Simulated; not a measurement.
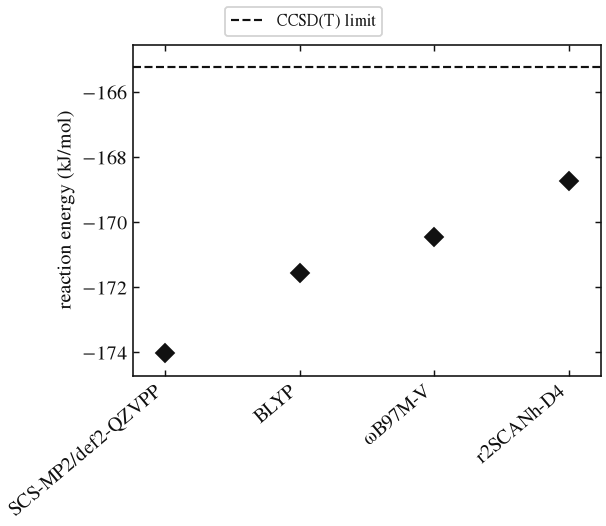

Electronic reaction energy of CH₄BF₃Si (CB[Si](F)(F)F) + H₂O (O) → CH₅BO (CBO) + SiHF₃ (F[SiH](F)F) (SMILES in brackets) at several levels (functionals in def2-TZVPP unless a basis is named), isolated molecules at PBE0-D4 triple-zeta geometries, minima by their frequencies, no zero-point or thermal terms. The line is frozen-core CCSD(T) at the basis limit (MP2 extrapolated from triple and quadruple zeta, plus CCSD(T) less MP2 in a smaller set). No dispersion term is added to BLYP. The distance of SCS-MP2/def2-QZVPP to the limit includes basis error. The limit lies 5.0 kJ/mol from CCSD(T)/def2-TZVPP, so the line itself is uncertain by a part of that.

> What do zero-point energy and temperature add?

Zero-point change 6.6 kJ/mol; at 298.15 K and 1 bar the CCSD(T) limit plus thermal terms gives an enthalpy of reaction of −164.5 and a free energy of −160.6 kJ/mol (harmonic PBE0-D4 modes, ideal gas).

> What range do the values span, the line included?

From −174.0 kJ/mol (SCS-MP2/def2-QZVPP) to −165.2 kJ/mol (CCSD(T) limit).
